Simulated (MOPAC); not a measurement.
# Frequency calculation, with input and output: C₂H₃ClSSi (part 2 of 2)

Continued. System: C₂H₃ClSSi. Method: MNDOD, closed shell (MOPAC 23.2.5). The geometry was optimised with MNDOD.

Geometry of the input (Å):
```
Cl -2.3869  0.8594  0.6989
Si -0.4420  1.1859  0.0628
C  0.4016  -0.4093  -0.1091
C  0.5029  -1.7377  -0.0525
S  2.0674  -1.0476  -0.6198
H  0.2127  1.9903  1.0214
H  -0.4843  1.8583  -1.1783
H  0.0761  -2.6970  0.1543
```

Output, continued:
```
           1   -0.0388   -0.0088   -0.0000   -0.0424    0.0088   -0.0171   -0.0022    0.0001
           2    0.0124    0.0233    0.0000    0.0376    0.0032   -0.0058   -0.0011   -0.0001
           3    0.0014   -0.0023    0.0012    0.0005    0.0003   -0.0001    0.0007   -0.0024
           4    0.1613   -0.0269    0.0001   -0.2362    0.0741   -0.0719   -0.0145    0.0012
           5    0.3755    0.0430   -0.0000   -0.1774   -0.0993    0.1574   -0.0603   -0.0005
           6   -0.0022    0.0010   -0.0195   -0.0016    0.0005   -0.0009   -0.0012   -0.2052
           7   -0.3726   -0.5218   -0.0009    0.2424    0.0721    0.0803    0.0536    0.0000
           8   -0.4121    0.0128    0.0004   -0.0072   -0.0624   -0.0592    0.7580    0.0000
           9   -0.0010   -0.0029    0.1621    0.0014    0.0006    0.0006   -0.0013   -0.0052
          10    0.4891   -0.4309    0.0027    0.0950   -0.2229   -0.2494    0.1417   -0.0000
          11   -0.3980   -0.2717   -0.0011    0.0449   -0.1611   -0.1448   -0.5835    0.0000
          12    0.0058   -0.0029   -0.4689    0.0010   -0.0008   -0.0010    0.0033   -0.0002
          13   -0.2331    0.5880   -0.0003   -0.1335   -0.0102    0.0174   -0.1172   -0.0001
          14    0.1216    0.0666    0.0001   -0.0148    0.0378    0.0352   -0.0117    0.0001
          15   -0.0025    0.0049    0.0461   -0.0014   -0.0003    0.0000   -0.0010   -0.0002
          16    0.0704    0.1595   -0.0111    0.5439   -0.1986    0.2259   -0.0144   -0.2265
          17    0.0801    0.1250   -0.0366    0.3388    0.3464   -0.3270   -0.0164    0.3435
          18    0.0054   -0.0032    0.0150    0.0067   -0.2805    0.2863    0.0156    0.5563
          19    0.0714    0.1587    0.0109    0.5443   -0.2017    0.2292   -0.0138    0.2202
          20    0.0793    0.1255    0.0367    0.3385    0.3476   -0.3283   -0.0169   -0.3410
          21   -0.0066    0.0054    0.0149   -0.0025    0.2765   -0.2823   -0.0166    0.5607
          22    0.1489   -0.1517   -0.0049   -0.0017    0.5348    0.5119    0.1048   -0.0000
          23   -0.1045   -0.0978    0.0020   -0.0106    0.3691    0.3648   -0.1783   -0.0000
          24    0.0022   -0.0013    0.8649    0.0004    0.0023    0.0021    0.0016    0.0002

   Root No.      17        18

                11 A'     12 A'

                2392.2    3527.4

           1   -0.0078    0.0002
           2    0.0014   -0.0000
           3    0.0005   -0.0003
           4   -0.0708   -0.0009
           5    0.1147   -0.0017
           6   -0.0014    0.0005
           7   -0.0010    0.0069
           8    0.0189    0.0333
           9    0.0000   -0.0001
          10    0.0007    0.1604
          11   -0.0085   -0.2529
          12    0.0008    0.0010
          13   -0.0004   -0.0050
          14    0.0001   -0.0028
          15   -0.0003    0.0001
          16    0.2136    0.0004
          17   -0.3257    0.0006
          18   -0.5825    0.0003
          19    0.2071    0.0003
          20   -0.3232    0.0008
          21    0.5856    0.0001
          22    0.0024   -0.5463
          23   -0.0014    0.7814
          24    0.0004   -0.0052

          DESCRIPTION OF VIBRATIONS

 VIBRATION          1    1A"         ATOM PAIR     ENERGY CONTRIBUTION    RADIAL
 FREQUENCY            36.26         Cl1 -- Si2         +19.9% (657.6%)      0.0%
 TRANSITION DIPOLE   0.3207         C 4 -- S 5         +19.7% (654.4%)      0.0%
 TRAVEL (Ang.)       0.6400         Si2 -- C 3         +16.0% (589.9%)      0.0%
 REDUCED MASS        4.5400         C 3 -- C 4         +13.2% (534.8%)      0.0%
 EFFECTIVE MASS    980.7040         Si2 -- H 7         +12.7% (525.5%)     84.7%
 FORCE CONSTANT      0.0035         Si2 -- H 6         +12.7% (525.4%)     85.2%

 VIBRATION          2    1A'         ATOM PAIR     ENERGY CONTRIBUTION    RADIAL
 FREQUENCY           109.53         Si2 -- C 3         +19.1% (397.8%)     87.4%
 TRANSITION DIPOLE   0.3826         C 3 -- S 5         +18.2% (388.4%)      0.6%
 TRAVEL (Ang.)       0.3080         C 4 -- S 5         +18.0% (386.5%)      3.5%
 REDUCED MASS        6.4919         C 4 -- H 8         +15.4% (358.1%)     19.9%
 EFFECTIVE MASS    128.1183         C 3 -- C 4         +10.5% (296.0%)      0.0%
 FORCE CONSTANT      0.0459

 VIBRATION          3    2A'         ATOM PAIR     ENERGY CONTRIBUTION    RADIAL
 FREQUENCY           242.41         C 4 -- S 5         +23.1% (167.3%)      0.1%
 TRANSITION DIPOLE   0.3122         Si2 -- C 3         +18.5% (149.7%)      2.3%
 TRAVEL (Ang.)       0.1817         C 3 -- C 4         +18.3% (148.9%)      0.2%
 REDUCED MASS        8.4295         C 3 -- S 5         +17.9% (147.2%)     19.7%
 EFFECTIVE MASS     41.6999         C 4 -- H 8         +13.9% (129.9%)     75.2%
 FORCE CONSTANT      0.2918

 VIBRATION          4    2A"         ATOM PAIR     ENERGY CONTRIBUTION    RADIAL
 FREQUENCY           276.25         C 3 -- C 4         +27.5% (135.9%)      0.0%
 TRANSITION DIPOLE   0.1067         Si2 -- C 3         +20.1% (116.1%)      0.0%
 TRAVEL (Ang.)       0.2260         C 3 -- S 5         +19.3% (113.8%)      0.0%
 REDUCED MASS        4.7784         Si2 -- H 6         +14.5% ( 98.5%)      0.6%
 EFFECTIVE MASS     16.6868         Si2 -- H 7         +14.4% ( 98.5%)      0.7%
 FORCE CONSTANT      0.2148

 VIBRATION          5    3A'         ATOM PAIR     ENERGY CONTRIBUTION    RADIAL
 FREQUENCY           517.72         Si2 -- C 3         +21.3% ( 95.3%)     33.8%
 TRANSITION DIPOLE   1.0848         C 3 -- C 4         +13.3% ( 75.4%)      0.2%
 TRAVEL (Ang.)       0.1599         C 3 -- S 5         +13.1% ( 74.6%)     90.9%
 REDUCED MASS        5.0911         C 4 -- H 8         +11.8% ( 71.0%)      0.0%
 EFFECTIVE MASS     22.1650         Cl1 -- Si2         +11.4% ( 69.9%)      6.6%
 FORCE CONSTANT      0.8039         C 4 -- S 5         +11.0% ( 68.4%)     93.4%

 VIBRATION          6    4A'         ATOM PAIR     ENERGY CONTRIBUTION    RADIAL
 FREQUENCY           607.88         Cl1 -- Si2         +41.6% (100.2%)    100.0%
 TRANSITION DIPOLE   4.0020         Si2 -- C 3         +17.4% ( 64.9%)      6.0%
 TRAVEL (Ang.)       0.0904         Si2 -- H 7         +15.4% ( 61.0%)      9.6%
 REDUCED MASS       13.5803         Si2 -- H 6         +15.4% ( 61.0%)      9.2%
 EFFECTIVE MASS     30.9795
 FORCE CONSTANT      2.9564

 VIBRATION          7    3A"         ATOM PAIR     ENERGY CONTRIBUTION    RADIAL
 FREQUENCY           650.75         Si2 -- H 7         +38.9% ( 85.5%)     10.5%
 TRANSITION DIPOLE   1.2064         Si2 -- H 6         +38.9% ( 85.5%)     11.2%
 TRAVEL (Ang.)       0.2987         Si2 -- C 3         +10.8% ( 45.1%)      0.0%
 REDUCED MASS        1.1610         Cl1 -- Si2          +7.0% ( 36.2%)      0.0%
 EFFECTIVE MASS      6.2226
 FORCE CONSTANT      0.2897

 VIBRATION          8    4A"         ATOM PAIR     ENERGY CONTRIBUTION    RADIAL
 FREQUENCY           769.10         Si2 -- H 6         +45.9% ( 73.4%)      1.5%
 TRANSITION DIPOLE   0.4006         Si2 -- H 7         +45.9% ( 73.4%)      1.5%
 TRAVEL (Ang.)       0.4261         Si2 -- C 3          +3.1% ( 19.1%)      0.0%
 REDUCED MASS        0.4828         C 3 -- S 5          +1.8% ( 14.4%)      0.0%
 EFFECTIVE MASS      1.8902
 FORCE CONSTANT      0.1683

 VIBRATION          9    5A'         ATOM PAIR     ENERGY CONTRIBUTION    RADIAL
 FREQUENCY           803.62         C 4 -- S 5         +28.1% (122.3%)     85.7%
 TRANSITION DIPOLE   2.9787         C 3 -- C 4         +20.1% (103.4%)      0.7%
 TRAVEL (Ang.)       0.1452         Si2 -- C 3         +19.2% (101.2%)     93.3%
 REDUCED MASS        3.9815         C 4 -- H 8         +15.3% ( 90.3%)     94.0%
 EFFECTIVE MASS     18.2067         C 3 -- S 5         +12.5% ( 81.6%)     48.0%
 FORCE CONSTANT      1.5148

 VIBRATION         10    6A'         ATOM PAIR     ENERGY CONTRIBUTION    RADIAL
 FREQUENCY           870.02         C 3 -- S 5         +28.2% ( 72.1%)     80.2%
 TRANSITION DIPOLE   1.6466         C 4 -- S 5         +28.1% ( 72.1%)     72.1%
 TRAVEL (Ang.)       0.1172         C 3 -- C 4         +21.2% ( 62.6%)     95.6%
 REDUCED MASS        5.6383         C 4 -- H 8          +9.6% ( 42.0%)      0.3%
 EFFECTIVE MASS     16.9801
 FORCE CONSTANT      2.5143

 VIBRATION         11    5A"         ATOM PAIR     ENERGY CONTRIBUTION    RADIAL
 FREQUENCY           904.48         C 4 -- H 8         +87.6% ( 97.3%)      0.0%
 TRANSITION DIPOLE   0.2489         C 3 -- C 4          +6.4% ( 26.3%)      0.0%
 TRAVEL (Ang.)       0.2543         C 4 -- S 5          +4.7% ( 22.5%)      0.0%
 REDUCED MASS        1.1528         Si2 -- C 3          +0.5% (  7.6%)      0.0%
 EFFECTIVE MASS      2.6853
 FORCE CONSTANT      0.5556

 VIBRATION         12    7A'         ATOM PAIR     ENERGY CONTRIBUTION    RADIAL
 FREQUENCY           958.93         Si2 -- H 7         +39.2% ( 62.7%)      0.0%
 TRANSITION DIPOLE   2.3044         Si2 -- H 6         +39.2% ( 62.7%)      0.0%
 TRAVEL (Ang.)       0.3401         Si2 -- C 3          +7.3% ( 27.1%)     39.0%
 REDUCED MASS        0.6078         C 3 -- S 5          +5.1% ( 22.7%)     77.9%
 EFFECTIVE MASS      3.6167
 FORCE CONSTANT      0.3293

 VIBRATION         13    8A'         ATOM PAIR     ENERGY CONTRIBUTION    RADIAL
 FREQUENCY          1031.69         C 4 -- H 8         +53.6% ( 70.9%)      0.0%
 TRANSITION DIPOLE   0.9537         Si2 -- H 6         +17.9% ( 41.0%)      1.4%
 TRAVEL (Ang.)       0.4201         Si2 -- H 7         +17.9% ( 41.0%)      1.6%
 REDUCED MASS        0.3703         C 4 -- S 5          +4.7% ( 21.0%)     30.2%
 EFFECTIVE MASS      1.7973
 FORCE CONSTANT      0.2322

 VIBRATION         14    9A'         ATOM PAIR     ENERGY CONTRIBUTION    RADIAL
 FREQUENCY          1044.43         C 4 -- H 8         +50.2% ( 68.4%)      0.1%
 TRANSITION DIPOLE   1.3961         Si2 -- H 7         +18.6% ( 41.7%)      2.4%
 TRAVEL (Ang.)       0.4106         Si2 -- H 6         +18.6% ( 41.7%)      2.1%
 REDUCED MASS        0.3830         C 4 -- S 5          +4.8% ( 21.3%)     45.5%
 EFFECTIVE MASS      2.2098
 FORCE CONSTANT      0.2461

 VIBRATION         15   10A'         ATOM PAIR     ENERGY CONTRIBUTION    RADIAL
 FREQUENCY          1848.66         C 3 -- C 4         +45.9% (101.1%)     99.9%
 TRANSITION DIPOLE   3.0558         C 3 -- S 5         +16.8% ( 61.2%)     44.3%
 TRAVEL (Ang.)       0.0809         Si2 -- C 3         +16.5% ( 60.6%)     93.9%
 REDUCED MASS        5.5750         C 4 -- S 5         +12.1% ( 52.0%)     37.7%
 EFFECTIVE MASS     12.3921
 FORCE CONSTANT     11.2245

 VIBRATION         16    6A"         ATOM PAIR     ENERGY CONTRIBUTION    RADIAL
 FREQUENCY          2386.38         Si2 -- H 7         +49.8% ( 71.2%)     98.4%
 TRANSITION DIPOLE   0.9930         Si2 -- H 6         +49.8% ( 71.2%)     98.7%
 TRAVEL (Ang.)       0.2349         Cl1 -- Si2          +0.2% (  4.9%)      0.0%
 REDUCED MASS        0.5122         Si2 -- C 3          +0.2% (  4.8%)      0.0%
 EFFECTIVE MASS      1.4142
 FORCE CONSTANT      1.7184

 VIBRATION         17   11A'         ATOM PAIR     ENERGY CONTRIBUTION    RADIAL
 FREQUENCY          2392.18         Si2 -- H 6         +49.9% ( 70.2%)     98.5%
 TRANSITION DIPOLE   0.7969         Si2 -- H 7         +49.9% ( 70.2%)     98.8%
 TRAVEL (Ang.)       0.2387         Cl1 -- Si2          +0.1% (  3.2%)     23.6%
 REDUCED MASS        0.4946         Si2 -- C 3          +0.1% (  3.2%)     32.7%
 EFFECTIVE MASS      1.1861
 FORCE CONSTANT      1.6674

 VIBRATION         18   12A'         ATOM PAIR     ENERGY CONTRIBUTION    RADIAL
 FREQUENCY          3527.43         C 4 -- H 8         +96.3% ( 99.9%)    100.0%
 TRANSITION DIPOLE   0.6426         C 3 -- C 4          +2.0% ( 14.2%)     85.3%
 TRAVEL (Ang.)       0.1434         C 4 -- S 5          +1.7% ( 13.3%)     53.5%
 REDUCED MASS        0.9296
 EFFECTIVE MASS      1.5808
 FORCE CONSTANT      6.8146

      SYMMETRY NUMBER FOR POINT-GROUP Cs  =  1

          SYSTEM IS A GROUND STATE

 frequencies of C2H3ClSSi

          MOLECULE IS NOT LINEAR

          THERE ARE 18 GENUINE VIBRATIONS IN THIS SYSTEM
          THIS THERMODYNAMICS CALCULATION IS LIMITED TO
          MOLECULES WHICH HAVE NO INTERNAL ROTATIONS

                    CALCULATED THERMODYNAMIC PROPERTIES
                                          *
   TEMP. (K)   PARTITION FUNCTION   H.O.F.    ENTHALPY  HEAT CAPACITY ENTROPY
                                   KCAL/MOL   CAL/MOLE    CAL/K/MOL  CAL/K/MOL

 298.00  VIB.     0.3955D+02                  2141.9224    14.0732    14.4957
         ROT.     0.2976D+06                   888.3052     2.9809    28.0272
         INT.     0.1177D+08                  3030.2277    17.0541    42.5229
         TRA.     0.1313D+28                  1480.5087     4.9681    40.3242
         TOT.                       36.666    4510.7364    22.0223    82.8472

 298.00  VIB.     0.3955D+02                  2141.9224    14.0732    14.4957
         ROT.     0.2976D+06                   888.3052     2.9809    28.0272
         INT.     0.1177D+08                  3030.2277    17.0541    42.5229
         TRA.     0.1313D+28                  1480.5087     4.9681    40.3242
         TOT.                       36.666    4510.7364    22.0223    82.8472

 398.00  VIB.     0.1318D+03                  3754.9310    18.0091    19.1356
         ROT.     0.4593D+06                  1186.3942     2.9809    28.8898
         INT.     0.6056D+08                  4941.3252    20.9899    48.0254
         TRA.     0.2027D+28                  1977.3237     4.9681    41.7618
         TOT.                       39.074    6918.6489    25.9581    89.7871

   *: NOTE: HEATS OF FORMATION ARE RELATIVE TO THE
            ELEMENTS IN THEIR STANDARD STATE AT 298K
              (=  Standard Enthalpy of Formation).

            Hvib:  Zero-point energy is not included.
                   frequencies of less than zero cm-1 are not included.
            Hrot = (3/2)RT
            Htra = (3/2)RT + pV = (5/2)RT

            Heat capacity is Cp, not Cv

           FORCE CONSTANT IN CARTESIAN COORDINATES (Millidynes/A)

    ATOM   CHEMICAL       X               Y               Z
   NUMBER   SYMBOL  FORCE CONSTANT  FORCE CONSTANT  FORCE CONSTANT

      1      Cl        3.597743        0.217658        0.204265
      2      Si        5.012340        5.718859        5.287914
      3       C        3.160066       14.911567        1.101986
      4       C        6.059504       15.515926        1.315396
      5       S        7.005328        1.071886        0.069447
      6       H        0.697184        1.075453        2.325067
      7       H        0.680242        1.064978        2.352484
      8       H        2.605588        4.762054        0.372588

 *                    *
 * JOB ENDED NORMALLY *
 *                    *

 TOTAL JOB TIME:             0.27 SECONDS

 == MOPAC DONE ==
```

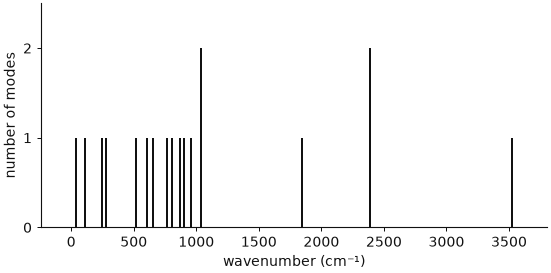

Fig. 1: Harmonic vibrational wavenumbers from the force constants; neighbouring modes closer than 16 cm⁻¹ are counted in one stick. 18 modes from 36 to 3527 cm⁻¹, none imaginary.

Summary:

- outcome: converged
- heat of formation: 36.67 kcal/mol
- basis functions: 38
- zero-point energy: 0.043231 hartree
- wavenumbers, lowest and highest: 36 and 3527 cm⁻¹
- peak memory: 0.095 GiB

MOPAC's energies along a path are heats of formation.
